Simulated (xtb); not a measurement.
# Single-point calculation, with input and output: CH₄FOSi (charge −1)

CH₄FOSi, charge −1, SMILES CO[SiH-]F, computed with GFN2-xTB (xtb 6.7.1).

The geometry comes from this level: GFN2-xTB.

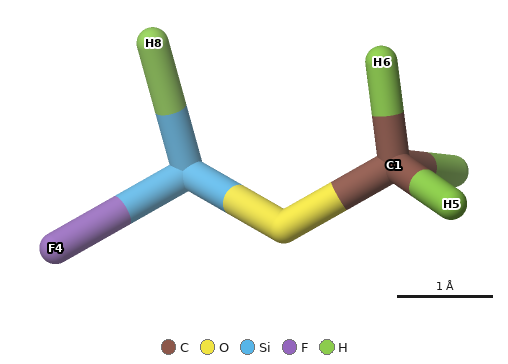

The structure as given in the input (stick view, seen at a tilt; atoms are numbered from 1 in the order of the input).

### Input file (coord)
```
$coord
     -1.106151187050      1.797072852735      0.125024280405  c
     -0.151480446150      0.023961727260     -1.419297703161  o
      0.477817250612     -2.837820618612      0.088401388110  si
      2.265668239859     -4.016801850505     -2.291292926109  f
     -1.484172001020      3.552911881431     -0.929480691658  h
      0.182490851855      2.276023939022      1.705137676772  h
     -2.902354765768      1.183440985547      1.015916764599  h
      2.718163160400     -1.978770019618      1.705610108303  h
$end
```

Hardware: 1 thread of Intel Xeon @ 2.50GHz (Skylake/Cascade Lake), 189 GiB of memory available, shared host.

Command:
```bash
xtb coord --chrg -1 --uhf 0 --iterations 12 --scc -P 1 > run.log
```

### Log
```
* xtb version 6.7.1
   ID    Z sym.   atoms
    1    6 c      1
    2    8 o      2
    3   14 si     3
    4    9 f      4
    5    1 h      5-8

           -------------------------------------------------
          |                Calculation Setup                |
           -------------------------------------------------

          program call               : xtb coord --chrg -1 --uhf 0 --iterations 12 --scc -P 1
          coordinate file            : coord
          omp threads                :                     1

           -------------------------------------------------
          |                 G F N 2 - x T B                 |
           -------------------------------------------------

      * Hamiltonian:
        H0-scaling (s, p, d)           1.850000    2.230000    2.230000
        zeta-weighting                 0.500000
      * Dispersion:
        s8                             2.700000
        a1                             0.520000
        a2                             5.000000
        s9                             5.000000
      * Repulsion:
        kExp                           1.500000    1.000000
        rExp                           1.000000
      * Coulomb:
        alpha                          2.000000
        third order                    shell-resolved
        anisotropic                    true
        a3                             3.000000
        a5                             4.000000
        cn-shift                       1.200000
        cn-exp                         4.000000
        max-rad                        5.000000

          ...................................................
          :                      SETUP                      :
          :.................................................:
          :  # basis functions                  26          :
          :  # atomic orbitals                  25          :
          :  # shells                           13          :
          :  # electrons                        26          :
          :  max. iterations                    12          :
          :  Hamiltonian                  GFN2-xTB          :
          :  restarted?                      false          :
          :  GBSA solvation                  false          :
          :  PC potential                    false          :
          :  electronic temp.          300.0000000     K    :
          :  accuracy                    1.0000000          :
          :  -> integral cutoff          0.2500000E+02      :
          :  -> integral neglect         0.1000000E-07      :
          :  -> SCF convergence          0.1000000E-05 Eh   :
          :  -> wf. convergence          0.1000000E-03 e    :
          :  Broyden damping             0.4000000          :
          :  net charge                         -1          :
          :  unpaired electrons                  0          :
          ...................................................

 iter      E             dE          RMSdq      gap      omega  full diag
   1    -14.9413884 -0.149414E+02  0.113E+01    3.79       0.0  T
   2    -15.0047033 -0.633149E-01  0.818E+00    3.92       1.0  T
   3    -15.0070847 -0.238143E-02  0.267E+00    3.97       1.0  T
   4    -15.0078388 -0.754030E-03  0.926E-01    4.02       1.0  T
   5    -15.0079087 -0.699543E-04  0.277E-01    4.00       1.0  T
   6    -15.0079224 -0.136718E-04  0.135E-01    4.00       1.0  T
   7    -15.0079248 -0.244302E-05  0.395E-02    3.99       1.0  T
   8    -15.0079249 -0.672712E-07  0.186E-02    3.99       1.9  T
   9    -15.0079251 -0.236876E-06  0.918E-03    3.99       3.8  T
  10    -15.0079252 -0.596352E-07  0.140E-03    3.99      25.3  T
  11    -15.0079252 -0.328361E-09  0.442E-04    3.99      80.0  T
  12    -15.0079252 -0.117868E-09  0.134E-04    3.99     264.7  T

   *** convergence criteria satisfied after 12 iterations ***

         #    Occupation            Energy/Eh            Energy/eV
      -------------------------------------------------------------
         1        2.0000           -0.5555105             -15.1162
       ...           ...                  ...                  ...
         7        2.0000           -0.3043906              -8.2829
         8        2.0000           -0.2411916              -6.5632
         9        2.0000           -0.2378166              -6.4713
        10        2.0000           -0.2319069              -6.3105
        11        2.0000           -0.2132858              -5.8038
        12        2.0000           -0.1998281              -5.4376
        13        2.0000           -0.0787148              -2.1419 (HOMO)
        14                          0.0680204               1.8509 (LUMO)
        15                          0.0885922               2.4107
        16                          0.2211659               6.0182
        17                          0.2348562               6.3908
        18                          0.2652218               7.2171
       ...                                ...                  ...
        25                          0.9331714              25.3929
      -------------------------------------------------------------
                  HL-Gap            0.1467353 Eh            3.9929 eV
             Fermi-level           -0.0053472 Eh           -0.1455 eV

 SCC (total)                   0 d,  0 h,  0 min,  0.006 sec
 SCC setup                      ...        0 min,  0.000 sec (  1.474%)
 Dispersion                     ...        0 min,  0.000 sec (  0.597%)
 classical contributions        ...        0 min,  0.000 sec (  0.245%)
 integral evaluation            ...        0 min,  0.001 sec ( 11.677%)
 iterations                     ...        0 min,  0.003 sec ( 48.491%)
 molecular gradient             ...        0 min,  0.002 sec ( 33.871%)
 printout                       ...        0 min,  0.000 sec (  3.425%)

         :::::::::::::::::::::::::::::::::::::::::::::::::::::
         ::                     SUMMARY                     ::
         :::::::::::::::::::::::::::::::::::::::::::::::::::::
         :: total energy             -14.935303002754 Eh    ::
         :: gradient norm              0.000273995563 Eh/a0 ::
         :: HOMO-LUMO gap              3.992870688212 eV    ::
         ::.................................................::
         :: SCC energy               -15.007924612439 Eh    ::
         :: -> isotropic ES            0.179324772754 Eh    ::
         :: -> anisotropic ES         -0.019613709003 Eh    ::
         :: -> anisotropic XC         -0.017414472505 Eh    ::
         :: -> dispersion             -0.005235306884 Eh    ::
         :: repulsion energy           0.072621609685 Eh    ::
         :: add. restraining           0.000000000000 Eh    ::
         :: total charge              -1.000000000000 e     ::
         :::::::::::::::::::::::::::::::::::::::::::::::::::::

           -------------------------------------------------
          |                Property Printout                |
           -------------------------------------------------

    * Orbital Energies and Occupations

         #    Occupation            Energy/Eh            Energy/eV
      -------------------------------------------------------------
         1        2.0000           -0.5555105             -15.1162
         2        2.0000           -0.4870543             -13.2534
         3        2.0000           -0.4374061             -11.9024
         4        2.0000           -0.3878984             -10.5553
         5        2.0000           -0.3484726              -9.4824
         6        2.0000           -0.3390931              -9.2272
         7        2.0000           -0.3043906              -8.2829
         8        2.0000           -0.2411916              -6.5632
         9        2.0000           -0.2378166              -6.4713
        10        2.0000           -0.2319069              -6.3105
        11        2.0000           -0.2132858              -5.8038
        12        2.0000           -0.1998281              -5.4376
        13        2.0000           -0.0787148              -2.1419 (HOMO)
        14                          0.0680204               1.8509 (LUMO)
        15                          0.0885922               2.4107
        16                          0.2211659               6.0182
        17                          0.2348562               6.3908
        18                          0.2652218               7.2171
        19                          0.3186052               8.6697
        20                          0.3444716               9.3735
        21                          0.3701892              10.0734
        22                          0.4082397              11.1088
        23                          0.5546036              15.0915
        24                          0.8395926              22.8465
        25                          0.9331714              25.3929
      -------------------------------------------------------------
                  HL-Gap            0.1467353 Eh            3.9929 eV
             Fermi-level           -0.0053472 Eh           -0.1455 eV

     #   Z          covCN         q      C6AA      α(0)
     1   6 c        3.781     0.136    18.404     6.111
     2   8 o        1.617    -0.520    23.342     6.521
     3  14 si       2.517     0.274   185.859    29.878
     4   9 f        0.702    -0.440    14.049     4.426
     5   1 h        0.923    -0.052     4.140     3.182
     6   1 h        0.922    -0.059     4.309     3.246
     7   1 h        0.922    -0.063     4.416     3.286
     8   1 h        0.891    -0.277    19.018     6.825

 Mol. C6AA /au·bohr⁶  :       1319.135937
 Mol. C8AA /au·bohr⁸  :      43214.177010
 Mol. α(0) /au        :         63.475325

Wiberg/Mayer (AO) data.
largest (>0.10) Wiberg bond orders for each atom

 ---------------------------------------------------------------------------
     #   Z sym  total        # sym  WBO       # sym  WBO       # sym  WBO
 ---------------------------------------------------------------------------
     1   6 c    3.987 --     2 o    1.106     6 h    0.975     7 h    0.975
                             5 h    0.972
     2   8 o    1.950 --     1 c    1.106     3 si   0.738
     3  14 si   2.454 --     4 f    0.888     8 h    0.868     2 o    0.738
     4   9 f    0.938 --     3 si   0.888
     5   1 h    0.997 --     1 c    0.972
     6   1 h    0.997 --     1 c    0.975
     7   1 h    0.996 --     1 c    0.975
     8   1 h    0.923 --     3 si   0.868
 ---------------------------------------------------------------------------

Topologies differ in total number of bonds
Writing topology from bond orders to xtbtopo.mol

molecular dipole:
                 x           y           z       tot (Debye)
 q only:       -1.443       1.377       1.199
   full:       -0.881       2.668       0.864       7.471
molecular quadrupole (traceless):
                xx          xy          yy          xz          yz          zz
 q only:        0.777       7.980      -1.997       1.462      -4.898       1.220
  q+dip:        5.628       7.024      -9.067       2.293      -3.388       3.439
   full:        3.649       4.200      -6.964       2.836      -2.466       3.315

           -------------------------------------------------
          | TOTAL ENERGY              -14.935303002754 Eh   |
          | GRADIENT NORM               0.000273995563 Eh/α |
          | HOMO-LUMO GAP               3.992870688212 eV   |
           -------------------------------------------------

------------------------------------------------------------------------
------------------------------------------------------------------------
 total:
 *  cpu-time:     0 d,  0 h,  0 min,  0.018 sec
 * ratio c/w:     0.977 speedup
 SCF:
 *  cpu-time:     0 d,  0 h,  0 min,  0.006 sec
 * ratio c/w:     0.981 speedup
```

### Standard error
```
normal termination of xtb
```

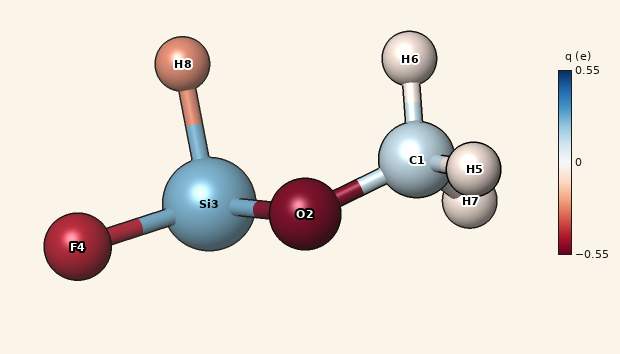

Mulliken charges, as the colour of each atom (ball-and-stick view, seen at a tilt; atoms are numbered from 1 in the order of the input). By element: C +0.14, O −0.52, Si +0.27, F −0.44 and H −0.28 to −0.05 e.

### Key numbers

| quantity | value |
| --- | --- |
| outcome | converged |
| electrons treated | 26 |
| total energy | −14.935303 hartree |
| dispersion energy | −0.005235 hartree |
| basis functions | 26 |
| HOMO | −2.14 eV |
| LUMO | 1.85 eV |
| peak memory | 0.072 GiB |

### Remarks

Settings noted for this run: method = gfn2-xtb; task = energy; x = {"max_iter": 12}.
